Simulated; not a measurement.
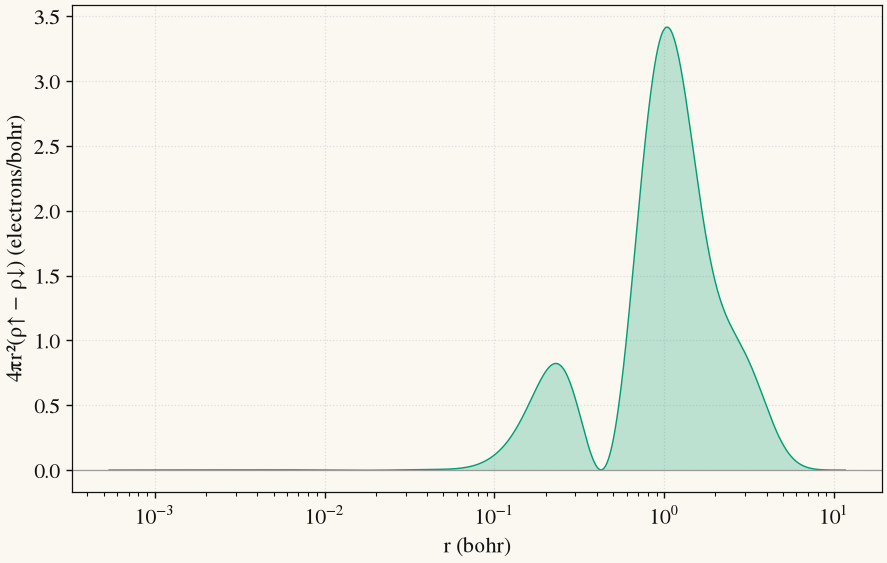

Np⁺ (Z = 93, 92 electrons); electrons: [Rn] 5f4 6d1 7s1 (high spin). Computed with the in-house radial solver: scalar-relativistic Kohn-Sham, PBEsol, spin-polarised, spherical densities, finite nucleus.

The plot shows the radial spin density.

### Read the plot.

The curve integrates to 6 unpaired electrons, held by 5f (+4), 6d (+1) and 7s (+1). Its largest value, 3.42 electrons/bohr, lies near r = 1.0 bohr. Regions of the opposite sign are negligible.

The run behind this took 0.38 s of wall time on one thread (processor not recorded).
